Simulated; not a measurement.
# BiCl3 monolayer in a perpendicular field

Wanted: the out-of-plane response of the BiCl3 monolayer. A positive field points along +c.

Calculated with an electronic-structure code; plane-wave DFT, PBE-D3(BJ), built-in PAW (set soft_1); PAW set soft_1.

## Step 1: Set-up

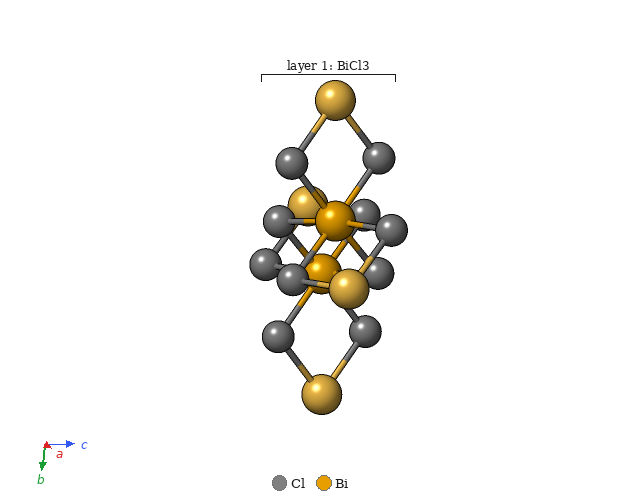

The cell as given, from the side, with the c axis across the page (chlorine grey, bismuth orange). Some periodic images of atoms are drawn too.

The cell holds 8 atoms: 6 Cl and 2 Bi. Its edges and angles: a = 6.191 Å, b = 6.191 Å, c = 36.623 Å, α = 90.0°, β = 90.0°, γ = 120.0°. Vacuum lies along c.

## Step 2: Relaxing the slab

The starting cell is a guess, so the in-plane lattice and the atoms are relaxed first, with the slab cut off from its images along the normal.

Input file input.yaml:

```yaml
crystal:
  lattice:
    - [6.191, 0.0, 0.0]
    - [-3.0955, 5.3615632748, 0.0]
    - [0.0, 0.0, 36.6230960004]
  atoms:
    - { symbol: Cl, position: [0.64, 0.0, 0.4614574366] }
    - { symbol: Cl, position: [0.0, 0.64, 0.4614574366] }
    - { symbol: Cl, position: [0.36, 0.36, 0.4614574366] }
    - { symbol: Bi, position: [0.3333333333, 0.6666666667, 0.5] }
    - { symbol: Bi, position: [0.6666666667, 0.3333333333, 0.5] }
    - { symbol: Cl, position: [0.36, 0.0, 0.5385425634] }
    - { symbol: Cl, position: [0.0, 0.36, 0.5385425634] }
    - { symbol: Cl, position: [0.64, 0.64, 0.5385425634] }
  periodic: [true, true, false]
kpoints:
  mp_grid: { grid: [6, 6, 1] }
hamiltonian:
  xc: pbe
  dispersion: d3bj
  pseudopotentials: { kind: paw, paw: { folder: soft_1 } }
scf:
  occupations: { method: fermi_dirac, width: 0.05 }
  convergence: { dr2_threshold: 1.0e-09 }
relax:
  f_tol: 0.004
  max_steps: 90
  cell: {}
output:
  write_potential: true
  write_density: true
  volumetric_format: npy
```

Started as:

```bash
$ dft run input.yaml --threads 2 --pin off --max-ram 3072MiB --backend cpu --events-out ev --progress --plain --runs-dir out
```

Numbers of over 12 decimals in the logs are rounded to 6 here.

The program printed:

```text
Warning: relax.cell: scf.convergence.dr2_threshold = 1e-9 eV is looser than the 4.86523922859e-10 eV advised for a relaxation that steers and ends on the stress (1e-10 eV for each atom of the cell: 8, times the square of relax.cell.stress_2d_tol = 0.05 N/m over 12.8 Å (the atoms' height at the walk's start and 5 Å past either face), 3.899e-2 GPa, over a crystal's default 0.05). What an SCF threshold leaves in a stress goes as its square root, and in the free energy as the threshold itself, and one threshold admits the most on a small cell: [figures from the program's tests cut] Set scf.convergence.dr2_threshold to 4.86523922859e-10 eV or tighter. [rest of the remark cut]
Engine: dft, x86_64-unknown-linux-gnu
Pseudopotentials: kind: paw
Pseudopotential: Cl, paw, valence charge 7, recommended cutoff 420 eV (normal), soft_1/Cl.paw
Pseudopotential: Bi, paw, valence charge 15, recommended cutoff 420 eV (normal), soft_1/Bi.paw
Functional definition: PBE
  parameter kappa = 0.804
  parameter beta = 0.066725
  exchange = pbe_x(kappa = kappa, mu = beta*pi^2/3)
  correlation = pbe_c(beta = beta)
Crystal: 8 atoms, lattice volume = 1215.646 Å³
Basis set: ecut = 420 eV, 23769 PW (Γ), exchange–correlation on 90×90×500 points (8 copies of the dense FFT grid, shifted against one another)
Bands: 44, of which v1, the nominal top of the filled ones, is band 36 counted from 1 (35 counted from 0)
Symmetry: 12 space group operations
Space group: P-31m (ITA 162), of the structure as read, at distance tolerance 1.1e-4 Å
k-points: 7 of 36
Non-local potential: Cl, projectors of the file, l = 0: 2, l = 1: 2, l = 2: 1
Non-local potential: Bi, projectors of the file, l = 0: 2, l = 1: 2, l = 2: 2, l = 3: 1
PAW form: soft (Blöchl's): semilocal exchange-correlation on the pseudo side does not see the compensation charge
PAW one-centre angular grid: Cl, 110 points (default); XC on 64 Gauss nodes
PAW one-centre angular grid: Bi, 590 points (default); XC on 64 Gauss nodes
Initial density: superposition of atomic densities (neutral atoms: chi_scale 0, normalization atom)
Initial wavefunctions: pseudopotential atomic-orbital guess
Functional: x = pbe(κ = 0.804, μ = 0.219515), c = pbe(β = 0.066725)
SCF iter   1: F=—  HF=-31280.367586 eV  |F-HF|=—  |Δ(HF+E_count)|=         —  Δρ=1.41e-2  dr2=3.90e0  ethr=3.10e-3  ⟨swp⟩=24.9  Hψ=2591  notcnv=0
preconditioner: auto → Resta (q_TF=auto, 1.703 Å⁻¹)  ε∞=1.4  [insulator: Δε(μ)=3.686 eV  Ē_g=12.296 eV  σ=0.050 eV  W_gap=1.00  n_scr=108 (ndim 8)  ℏωp=7.7 eV  f_vac=0.816  D(μ)=0.00/eV (n_scr^D=0)  ε∞_Penn≈1.4  vacuum switching on, ρ_ref=1.1e-2 e/Å³]
SCF iter   2: F=—  HF=-31279.145245 eV  |F-HF|=—  |Δ(HF+E_count)|=    1.22e0  Δρ=4.79e-3  dr2=2.19e-1  ethr=3.10e-3  ⟨swp⟩=3.6  Hψ=633  notcnv=0  defer=15
SCF iter   3: F=—  HF=-31279.111955 eV  |F-HF|=—  |Δ(HF+E_count)|=   3.33e-2  Δρ=2.11e-3  dr2=4.11e-2  ethr=3.04e-4  ⟨swp⟩=4.9  Hψ=806  notcnv=0  defer=16
SCF iter   4: F=—  HF=-31279.117331 eV  |F-HF|=—  |Δ(HF+E_count)|=   5.38e-3  Δρ=5.53e-4  dr2=2.64e-3  ethr=5.70e-5  ⟨swp⟩=2.6  Hψ=547  notcnv=0  defer=16
SCF iter   5: F=—  HF=-31279.118382 eV  |F-HF|=—  |Δ(HF+E_count)|=   1.05e-3  Δρ=8.67e-5  dr2=6.51e-5  ethr=3.66e-6  ⟨swp⟩=3.0  Hψ=681  notcnv=0  defer=16
SCF iter   6: F=—  HF=-31279.118384 eV  |F-HF|=—  |Δ(HF+E_count)|=   2.07e-6  Δρ=1.77e-5  dr2=2.63e-6  ethr=9.05e-8  ⟨swp⟩=3.1  Hψ=708  notcnv=0  defer=16
SCF iter   7: F=—  HF=-31279.118347 eV  |F-HF|=—  |Δ(HF+E_count)|=   3.73e-5  Δρ=3.56e-6  dr2=1.04e-7  ethr=3.65e-9  ⟨swp⟩=2.9  Hψ=653  notcnv=0  defer=16
SCF iter   8: F=—  HF=-31279.118347 eV  |F-HF|=—  |Δ(HF+E_count)|=   8.54e-8  Δρ=4.52e-7  dr2=1.75e-9  ethr=1.45e-10  ⟨swp⟩=3.4  Hψ=709  notcnv=0  defer=16
SCF iter   9: F=-31279.118347 eV  HF=-31279.118347 eV  |F-HF|=1.31e-10  |Δ(HF+E_count)|=   2.68e-9  Δρ=1.12e-7  dr2=1.65e-10  ethr=1.39e-12  ⟨swp⟩=12.9  Hψ=2690  notcnv=0
SCF 1 converged in 9 iterations: F = -31279.118347 eV  dr2 = 1.65e-10
  greatest PAW one-centre occupation: 0.992 electrons in one spin orbital (limit 2), on the Bi atom at site 4 (counted from 0), in its partial waves of l = 2
relax step   1: F+E_penalty+E_count = -31279.11834713 eV  Δ(F+E_penalty+E_count) = +0.000e0 eV  max|allowed force component| = 3.897e0 eV/Å  Δτ_max = 0.0000 Å  P = +17.442 N/m  Ω = 1215.646 Å³  fix = [c, alpha, beta]  reactions: c +0.000 N/m  (9 SCF iters, accepted)
Crystal: 8 atoms, lattice volume = 1250.584 Å³
Basis set: ecut = 420 eV, 24531 PW (Γ), exchange–correlation on 90×90×500 points (8 copies of the dense FFT grid, shifted against one another)
Initial density: handed on by an earlier stage of this run
Initial wavefunctions: those handed on with the density
iter 1 solved again at ethr=7.89e-4 eV; its pass at ethr=3.10e-3 eV (dr2=5.68e-1 eV) is discarded
SCF iter   1: F=—  HF=-31283.447527 eV  |F-HF|=—  |Δ(HF+E_count)|=         —  Δρ=3.91e-3  dr2=5.73e-1  ethr=7.89e-4  ⟨swp⟩=2.0  Hψ=2124  notcnv=0
preconditioner: auto → Resta (q_TF=auto, 1.695 Å⁻¹)  ε∞=1.5  [insulator: Δε(μ)=3.814 eV  Ē_g=10.934 eV  σ=0.050 eV  W_gap=1.00  n_scr=108 (ndim 8)  ℏωp=7.6 eV  f_vac=0.810  D(μ)=0.00/eV (n_scr^D=0)  ε∞_Penn≈1.5  vacuum switching on, ρ_ref=8.7e-3 e/Å³]
SCF iter   2: F=—  HF=-31283.297515 eV  |F-HF|=—  |Δ(HF+E_count)|=   1.50e-1  Δρ=1.63e-3  dr2=5.89e-2  ethr=7.89e-4  ⟨swp⟩=3.9  Hψ=722  notcnv=0  defer=4
SCF iter   3: F=—  HF=-31283.288164 eV  |F-HF|=—  |Δ(HF+E_count)|=   9.35e-3  Δρ=7.24e-4  dr2=5.00e-3  ethr=8.19e-5  ⟨swp⟩=2.9  Hψ=616  notcnv=0  defer=4
SCF iter   4: F=—  HF=-31283.288308 eV  |F-HF|=—  |Δ(HF+E_count)|=   1.44e-4  Δρ=1.88e-4  dr2=3.93e-4  ethr=6.95e-6  ⟨swp⟩=2.6  Hψ=608  notcnv=0  defer=4
SCF iter   5: F=—  HF=-31283.288373 eV  |F-HF|=—  |Δ(HF+E_count)|=   6.51e-5  Δρ=4.35e-5  dr2=1.57e-5  ethr=5.46e-7  ⟨swp⟩=2.7  Hψ=619  notcnv=0  defer=4
SCF iter   6: F=—  HF=-31283.288362 eV  |F-HF|=—  |Δ(HF+E_count)|=   1.13e-5  Δρ=1.06e-5  dr2=2.12e-6  ethr=2.17e-8  ⟨swp⟩=2.9  Hψ=658  notcnv=0  defer=4
SCF iter   7: F=—  HF=-31283.288332 eV  |F-HF|=—  |Δ(HF+E_count)|=   3.00e-5  Δρ=3.55e-6  dr2=1.83e-7  ethr=2.94e-9  ⟨swp⟩=3.0  Hψ=634  notcnv=0  defer=4
SCF iter   8: F=—  HF=-31283.288332 eV  |F-HF|=—  |Δ(HF+E_count)|=   2.57e-9  Δρ=8.23e-7  dr2=1.51e-8  ethr=2.54e-10  ⟨swp⟩=3.4  Hψ=712  notcnv=0  defer=4
SCF iter   9: F=—  HF=-31283.288332 eV  |F-HF|=—  |Δ(HF+E_count)|=   2.65e-9  Δρ=3.29e-7  dr2=2.15e-9  ethr=2.10e-11  ⟨swp⟩=2.7  Hψ=582  notcnv=0  defer=4
SCF iter  10: F=-31283.288332 eV  HF=-31283.288332 eV  |F-HF|=1.67e-10  |Δ(HF+E_count)|=  5.24e-10  Δρ=4.04e-8  dr2=2.88e-11  ethr=1.39e-12  ⟨swp⟩=11.6  Hψ=2409  notcnv=0
[...]
relax step   4: F+E_penalty+E_count = -31284.53592319 eV  Δ(F+E_penalty+E_count) = -2.523e-1 eV  max|allowed force component| = 4.449e-2 eV/Å  Δτ_max = 0.1472 Å  P = +0.689 N/m  Ω = 1461.387 Å³  energy of the carried Pulay correction = -2.810e-3 eV  fix = [c, alpha, beta]  reactions: c +0.000 N/m  (9 SCF iters, accepted)
[...]
relax step   5: F+E_penalty+E_count = -31284.57063374 eV  Δ(F+E_penalty+E_count) = -3.471e-2 eV  max|allowed force component| = 3.486e-2 eV/Å  Δτ_max = 0.0297 Å  P = +0.043 N/m  Ω = 1515.838 Å³  energy of the carried Pulay correction = -3.364e-3 eV  fix = [c, alpha, beta]  reactions: c +0.000 N/m  (8 SCF iters, accepted)
[...]
relax step   6: F+E_penalty+E_count = -31284.57456938 eV  Δ(F+E_penalty+E_count) = -3.936e-3 eV  max|allowed force component| = 2.394e-2 eV/Å  Δτ_max = 0.0307 Å  P = +0.086 N/m  Ω = 1538.756 Å³  energy of the carried Pulay correction = -3.591e-3 eV  fix = [c, alpha, beta]  reactions: c +0.000 N/m  (8 SCF iters, accepted)
[...]
relax step   7: F+E_penalty+E_count = -31284.57490218 eV  Δ(F+E_penalty+E_count) = -3.328e-4 eV  max|allowed force component| = 5.835e-3 eV/Å  Δτ_max = 0.0054 Å  P = -0.011 N/m  Ω = 1542.082 Å³  energy of the carried Pulay correction = -3.624e-3 eV  fix = [c, alpha, beta]  reactions: c -0.000 N/m  (7 SCF iters, accepted)
[...]
relax step   8: F+E_penalty+E_count = -31284.57492738 eV  Δ(F+E_penalty+E_count) = -2.519e-5 eV  max|allowed force component| = 7.666e-4 eV/Å  Δτ_max = 0.0023 Å  P = +0.001 N/m  Ω = 1542.035 Å³  energy of the carried Pulay correction = -3.624e-3 eV  fix = [c, alpha, beta]  reactions: c +0.000 N/m  (6 SCF iters, accepted)
Basis set: ecut = 420 eV, 30189 PW (Γ), exchange–correlation on 96×96×500 points (8 copies of the dense FFT grid, shifted against one another)
Initial wavefunctions: pseudopotential atomic-orbital guess (no wavefunctions were taken with the density)
iter 1 solved again at ethr=1.35e-6 eV; its pass at ethr=3.10e-3 eV (dr2=9.70e-4 eV) is discarded
SCF iter   1: F=—  HF=-31284.577129 eV  |F-HF|=—  |Δ(HF+E_count)|=         —  Δρ=1.01e-4  dr2=7.71e-6  ethr=1.35e-6  ⟨swp⟩=4.7  Hψ=3178  notcnv=0  defer=1
preconditioner: auto → Resta (q_TF=auto, 1.637 Å⁻¹)  ε∞=1.5  [insulator: Δε(μ)=3.428 eV  Ē_g=10.045 eV  σ=0.050 eV  W_gap=1.00  n_scr=108 (ndim 8)  ℏωp=6.8 eV  f_vac=0.814  D(μ)=0.00/eV (n_scr^D=0)  ε∞_Penn≈1.5  vacuum switching on, ρ_ref=7.3e-3 e/Å³]
SCF iter   2: F=—  HF=-31284.579347 eV  |F-HF|=—  |Δ(HF+E_count)|=   2.22e-3  Δρ=5.05e-5  dr2=2.23e-6  ethr=1.07e-8  ⟨swp⟩=3.1  Hψ=743  notcnv=0
SCF iter   3: F=—  HF=-31284.580246 eV  |F-HF|=—  |Δ(HF+E_count)|=   8.98e-4  Δρ=8.08e-6  dr2=1.45e-6  ethr=3.10e-9  ⟨swp⟩=3.3  Hψ=804  notcnv=0
SCF iter   4: F=—  HF=-31284.580267 eV  |F-HF|=—  |Δ(HF+E_count)|=   2.11e-5  Δρ=2.89e-6  dr2=3.96e-8  ethr=2.02e-9  ⟨swp⟩=2.7  Hψ=504  notcnv=0
SCF iter   5: F=—  HF=-31284.580277 eV  |F-HF|=—  |Δ(HF+E_count)|=   9.78e-6  Δρ=4.92e-7  dr2=1.76e-9  ethr=5.49e-11  ⟨swp⟩=3.4  Hψ=683  notcnv=0
SCF iter   6: F=-31284.580277 eV  HF=-31284.580277 eV  |F-HF|=1.37e-7  |Δ(HF+E_count)|=   1.22e-7  Δρ=1.89e-7  dr2=6.59e-10  ethr=1.39e-12  ⟨swp⟩=26.6  Hψ=2693  notcnv=0
SCF 9 converged in 6 iterations: F = -31284.580277 eV  dr2 = 6.59e-10
relax step   9: F+E_penalty+E_count = -31284.58027664 eV  Δ(F+E_penalty+E_count) = -5.349e-3 eV  max|allowed force component| = 2.352e-4 eV/Å  Δτ_max = 0.0000 Å  P = +0.019 N/m  Ω = 1542.035 Å³  fix = [c, alpha, beta]  reactions: c +0.000 N/m  stress off target by 1.87e-2 N/m on what of the cell is left free  SCF on the basis re-selected at this cell (its energy is not comparable with the rows above)  (6 SCF iters)
basis re-selected at this cell: Δ(F+E_penalty+E_count) = -5.349e-3 eV, ΔP = +0.017 N/m vs the last step (what re-selecting the basis moved, of the pressure what is left beyond the Pulay correction that the steps carried, after the strain that the cell walked since its last selection, with what the two solves' SCF thresholds leave and, on support functions, any second-order correction that the steps lacked; it is no measure of the basis error at this ecutwfc). The dense FFT grid was sized anew with the basis: this SCF ran on 48×48×250 points, the steps before it on 45×45×250, so part of this shift can come from that change (see relax.cell in the input reference). [rest of the remark cut]
WARN: The output density's exchange-correlation potential varies sharply where the density is thin. Do not read a vacuum level from v_tot or v_xc, or from such a field of the output density. On a cell that repeats whose density bears no net charge and no dipole along the vacuum's axis use v_es (v_loc + v_h of the components); under efield.dipole_correction with no amplitude use v_es + v_field, which holds any externa [...]
SCF converged after 6 iterations
Free energy (F): -31284.580277 eV
Harris-Foulkes:  -31284.580277 eV  (|F-HF|=1.37e-7)
Internal energy: -31284.580277 eV  (E = F + TS)
E sigma→0 (E₀):  -31284.580277 eV
Fermi energy:    -5.975915 eV
--- Per-component energies (eV) ---
  E_band       = -1242.898927
  E_kinetic    = 1412.888938
  E_local      = -90417.105338  (includes V_loc(G=0)·N_el)
  E_nonlocal   = 1005.947894
  E_hartree    = 44155.334080
  E_xc         = -949.528613
  E_vxc        = -961.720949  (∫ρ·V_xc dr)
  E_paw        = -25272.887143  (= ΣΔE_a)
  E_vpaw       = -593.577022  (= ΣTr[D̂ρ^β])
  E_aug_tail   = 0.001027  (compensation charges beyond the density's cutoff)
  E_ewald      = 38781.927387
  E_disp       = -1.158510  (pairwise vdW)
  E_smearing   = -0.000000  (= −TS)
  E_closure    = -0.000000  (closes the sum)
  Σ components = -31284.580277   (vs F -31284.580277, Δ=0.00e0)
--- Forces (eV/Å), atoms counted from 1 ---
  atom   1  Cl     0.00007165    -0.00000000    -0.00023519
  atom   2  Cl    -0.00003582     0.00006205    -0.00023519
  atom   3  Cl    -0.00003582    -0.00006205    -0.00023519
  atom   4  Bi    -0.00000000    -0.00000000     0.00000000
  atom   5  Bi    -0.00000000     0.00000000    -0.00000000
  atom   6  Cl    -0.00007165     0.00000000     0.00023519
  atom   7  Cl     0.00003582    -0.00006205     0.00023519
  atom   8  Cl     0.00003582     0.00006205     0.00023519
  max |Σ_I F_I| component: 7.18e-19 eV/Å
--- 2D stress c σ (N/m, compression-positive) ---
        0.018708       0.000000       0.000000
       -0.000000       0.018708       0.000000
        0.000000       0.000000       0.000000
  P = ½ c Tr σ = 0.0187 N/m
--- Band table (eV; the first three rows and the last of 7) ---
  k-point 0: bands = [... 32 lower, -8.3911, -8.3911, -7.9430, -7.7793, -4.3451, -3.4103, -3.4103, -3.0182, ... 4 higher]
  k-point 1: bands = [... 32 lower, -8.4053, -8.3966, -7.8590, -7.7739, -4.2055, -3.4420, -3.4171, -3.0536, ... 4 higher]
  k-point 2: bands = [... 32 lower, -8.4335, -8.4155, -7.8158, -7.7770, -3.9785, -3.5155, -3.4357, -3.0970, ... 4 higher]
  k-point 6: bands = [... 32 lower, -8.3861, -8.3861, -7.8402, -7.8402, -3.8587, -3.8587, -3.3880, -3.0262, ... 4 higher]
--- Relaxed structure (8 steps of the walk, 8 accepted, 1 SCFs on fresh bases) ---
  F+E_penalty+E_count = -31284.58027664 eV   max|allowed force component| = 2.352e-4 eV/Å   (the final SCF, on the basis selected at the relaxed cell)
  cell:  # Å, volume = 1542.0349 Å³
    - [6.972753, 0, 0]
    - [-3.486376, 6.038581, 0]
    - [0, 0, 36.6230960004]
  atoms:
    - { symbol: Cl, position: [0.646056, -3.336589522321615e-19, 0.457457] }
    - { symbol: Cl, position: [0, 0.646056, 0.457457] }
    - { symbol: Cl, position: [0.353944, 0.353944, 0.457457] }
    - { symbol: Bi, position: [0.333333, 0.666667, 0.5] }
    - { symbol: Bi, position: [0.666667, 0.333333, 0.5] }
    - { symbol: Cl, position: [0.353944, -3.3365895223214657e-19, 0.542543] }
    - { symbol: Cl, position: [5.551115123125783e-17, 0.353944, 0.542543] }
    - { symbol: Cl, position: [0.646056, 0.646056, 0.542543] }
```

Wall time 1.7 min (2 threads of Intel Xeon Platinum 8375C at 2.90GHz (Ice Lake), shared host); peak memory 1.8 GiB; 3.4 min of CPU time.

The steps of the relaxation:

```csv
step,energy less that of the first step (eV),largest force component (eV/Å),volume (Å³)
1,0.0000,3.8972,1215.65
2,-4.1700,1.2343,1250.58
3,-5.1653,0.3641,1352.94
4,-5.4176,0.0445,1461.39
5,-5.4523,0.0349,1515.84
6,-5.4562,0.0239,1538.76
7,-5.4566,0.0058,1542.08
8,-5.4566,0.0008,1542.04
9*,-5.4619,0.0002,1542.04
```

Relaxation steps marked * repeat the geometry before them on a plane-wave basis chosen anew for their cell, so energy and pressure can jump there.

The run keeps the 12 symmetry operations that it works with, so distortions that break them were not tested.

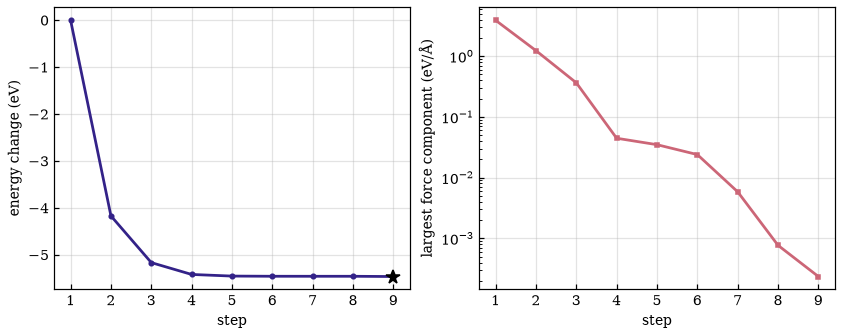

Energy and largest force along the relaxation. Stars mark steps on a basis chosen anew.

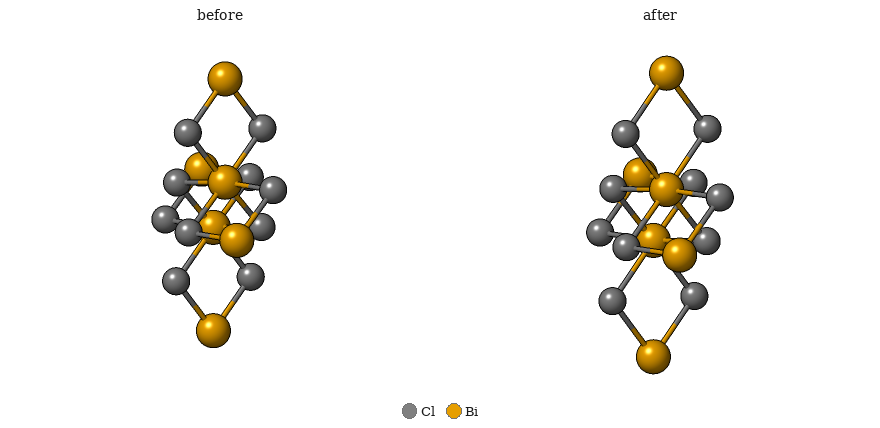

Before and after, at one scale.

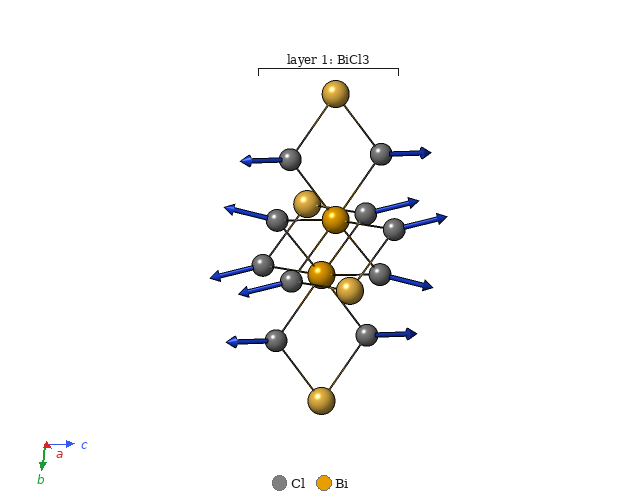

Displacements in the relaxation, exaggerated, measured against the changing cell; the longest in the cell stands for 0.15 Å. Some periodic images of atoms are drawn too.

```csv
cell as run,before,after,change
a (Å),6.191,6.973,+12.6 %
b (Å),6.191,6.973,+12.6 %
```

The atoms that moved most (Å, along periodic axes as changes of fractional coordinates times the final cell, across vacuum about the mean position):

```csv
atom,dx,dy,dz,length
Cl6,-0.042,0.000,0.146,0.152
Cl7,0.021,-0.037,0.146,0.152
Cl8,0.021,0.037,0.146,0.152
Cl2,-0.021,0.037,-0.146,0.152
Cl3,-0.021,-0.037,-0.146,0.152
Cl1,0.042,0.000,-0.146,0.152
```

Numbers from this step:

* gap on the k-mesh: 3.429 eV

The lattice constant a goes from 6.191 to 6.973 Å.

(Continued in part 2 of 2.)

[Logs are printed without paths, hosts, clocks, repeated set-up lines and the standing remarks that a program may print on its own settings, such as how far it seeks lower states.]

[Hosts, paths, dates, database ids (printed as entryN), source tags and the programs' standing remarks are cut or masked in the printed files.]

[Maps of the electrostatic potential energy from the program leave out the sawtooth potential of an applied field or a dipole correction, so their vacuum need not be flat; planar profiles and work functions include it.]
